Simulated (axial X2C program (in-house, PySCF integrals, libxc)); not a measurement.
# Relativistic diatomic calculation, with input and output: SeMn⁺

SeMn⁺, single determinant with Ω = 1. Computed at this level: HF, two-component X2C with atomic mean-field Coulomb and Gaunt terms, Se dyall-cv3z, Mn dyall-cv3z (cores contracted) (axial X2C program (in-house, PySCF integrals, libxc)).

Input file:
```
{"zs": [34, 25], "q": 1, "bas": ["dyall-cv3z", "dyall-cv3z"], "levels": ["PBE0", "HF", "PBE"], "cc": true, "r0": 2.12, "thr": -2.0, "nmax": 90, "npts": 10, "nst": 2, "ntry": 6}
```

The line is the task of a batch: nuclear charges, charge, bases, the levels to run, a first guess of the distance and further settings. This report covers HF with spin-orbit coupling. The log is that of the reference distance 2.289 Å.

The run was one of a batch that the task file lists, launched with:
```bash
python <driver script> task.json out
```

Log:
```
two-component X2C + atomic mean field  HF
basis functions 210  fitting functions 1187  grid points 5799
iter        total energy     max residual
   1      -3584.179279328     1.80e-01
   2      -3584.226371040     1.68e-02
   3      -3584.231856255     7.03e-03
   4      -3584.232933558     3.49e-03
   5      -3584.233450386     9.44e-04
   6      -3584.233536517     4.76e-04
   7      -3584.233563058     2.73e-04
   8      -3584.233576171     1.99e-04
   9      -3584.233581578     1.18e-04
  10      -3584.233583979     6.18e-05
  11      -3584.233584638     2.81e-05
  12      -3584.233584761     1.11e-05
  13      -3584.233584782     4.33e-06
  14      -3584.233584784     2.18e-06
  15      -3584.233584784     1.31e-06
converged
one-electron -5352.26957113  Coulomb 1711.00934486  exact exchange -138.28158230  xc functional 0.00000000  nuclear repulsion 196.50529894  atomic mean-field constant -1.19707516
correlated 12  virtual 278  natural virtual 90  E(MP2) -0.238540470  MP2 remainder -0.012301779
iter   CCSD correlation   residual
   1     -0.242933730   9.72e-02
   2     -0.248814167   4.44e-02
   3     -0.250757108   2.38e-02
   4     -0.251401074   1.38e-02
   5     -0.251712622   6.26e-03
   6     -0.251777661   3.18e-03
   7     -0.251802257   1.68e-03
   8     -0.251805000   8.13e-04
   9     -0.251801153   3.98e-04
  10     -0.251803846   1.83e-04
  11     -0.251804122   9.01e-05
  12     -0.251805048   4.62e-05
  13     -0.251804980   2.44e-05
  14     -0.251805207   1.38e-05
  15     -0.251805332   7.56e-06
  16     -0.251805454   4.12e-06
  17     -0.251805497   1.92e-06
  18     -0.251805511   1.02e-06
(T) -0.009187860618015128  T1 0.0347  D1 0.0698  max T2 0.056
```

The points of the curve:

```
R (Å)   E (hartree)  dipole (D; origin at the first atom, positive when the second is positive)  highest filled (eV)  lowest empty (eV)
1.991  −3584.177165                                                                       11.34               −14.59              −6.07
2.083  −3584.204350                                                                       11.91               −14.39              −6.22
2.152  −3584.218131                                                                       12.30               −14.25              −6.31
2.220  −3584.227545                                                                       12.64               −14.13              −6.40
2.289  −3584.233585                                                                       12.92               −14.03              −6.47
2.369  −3584.237436                                                                       13.11               −13.96              −6.52
2.449  −3584.238926                                                                       13.13               −13.94              −6.53
2.552  −3584.238878                                                                       12.91               −13.99              −6.47
2.678  −3584.237559                                                                       12.63               −14.07              −6.33
2.861  −3584.234939                                                                       12.66               −14.07              −6.07
```

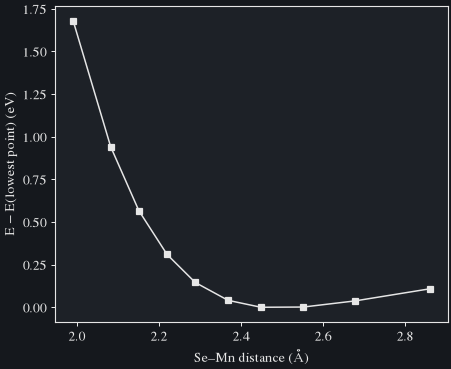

Fig. 1: Energy at 10 bond lengths, for one set of occupations held fixed; the line joins the points. A polynomial of degree 6 through 9 points gives rₑ = 2.493 Å, ωₑ = 186.7 cm⁻¹, ωₑxₑ = 5.3 cm⁻¹ and Bₑ = 0.08329 cm⁻¹. The minimum lies 0.40 eV below Se + Mn⁺, each computed as one determinant at the same level.

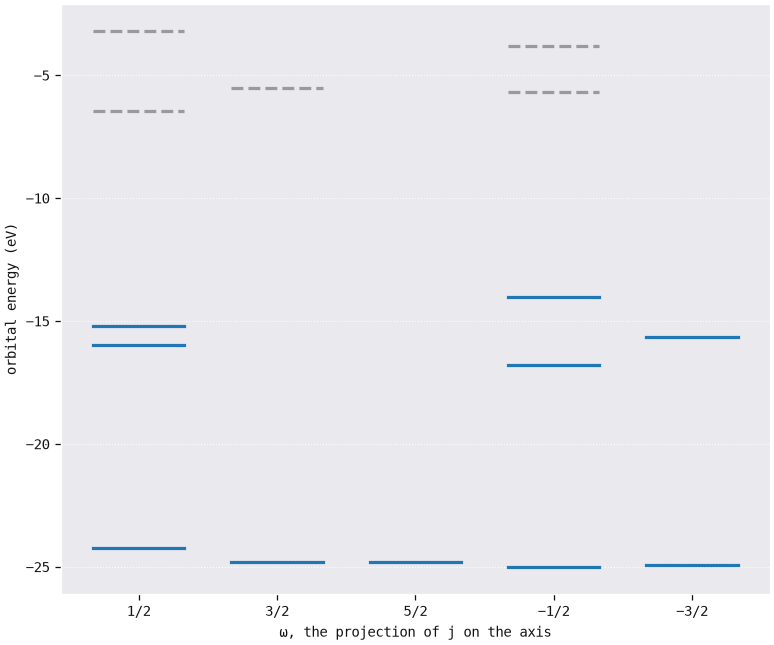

Fig. 2: Orbital energies near the frontier at 2.29 Å, filled (solid) and empty (dashed). The highest filled spinor (−1/2; 85 % Se p, 10 % Mn p) lies at −14.03 eV, the lowest empty one (1/2; 41 % Mn s, 39 % Mn p) at −6.47 eV.

Summary:

| quantity | value |
| --- | --- |
| outcome | converged |
| bond length rₑ | 2.493 Å |
| ωₑ | 186.7 cm⁻¹ |
| energy at the minimum | −3584.23910 hartree |
| depth below the fragments | 0.40 eV |
| hardware | 1 thread of Arm Neoverse V1, 24 GiB of memory available, shared host |
| wall time | 7.8 s |
| peak memory | 0.8 GiB |

Remarks:

Hartree–Fock lacks correlation, so it usually binds too weakly.
